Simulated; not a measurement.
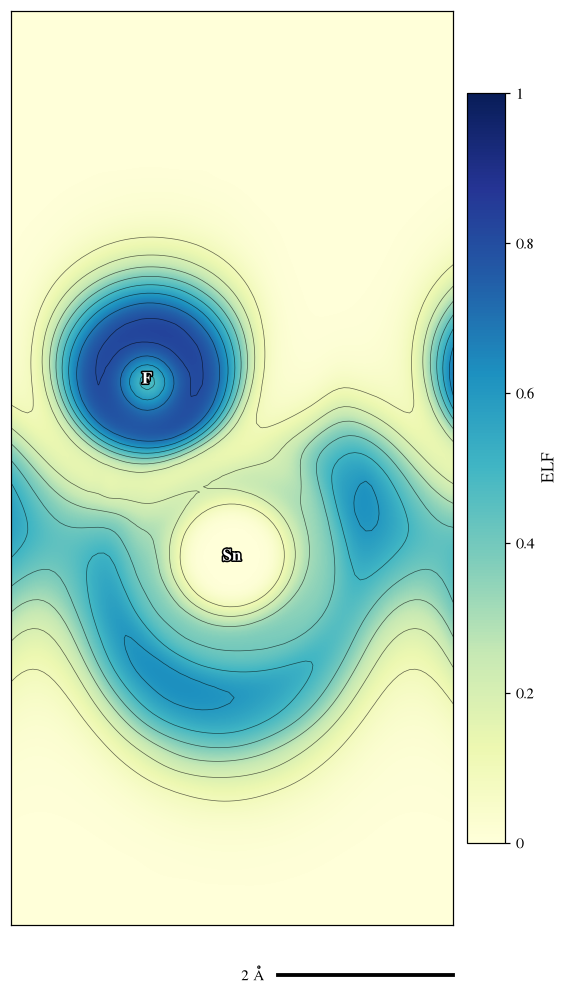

*SnGeF (slab). Electron localisation function on the (11̄0) plane of the calculation cell, a cut from vacuum to vacuum.*

A point of a scan over the structure, not its minimum; not relaxed (largest force 0.4 eV/Å); PAW files of the earlier set (soft_1); the program warned that a starting moment wasn't kept; spin-polarised, but the moments vanished.

All numbers below come from DFT PBE+D3(BJ), scalar-relativistic, plane waves, PAW.

Core electrons are frozen (PAW), and the valence fields are smoothed inside the atomic spheres.

Question: Describe what can be read from this map.

Answer: The plane passes through Sn and F nuclei.
Sn–F (2.23 Å): the ELF is about 0.15 at the midpoint (no localised pair shows between them).
The ELF also peaks beside F, away from the bonds: lone-pair regions.

Cost: a run of the PBE+D3(BJ) relaxation behind this (3 atoms in its input) took 4.4 min (wall time) on one thread of Arm Neoverse N1, with a peak memory of 0.56 GiB. The host was shared with other jobs. The program was a development build.
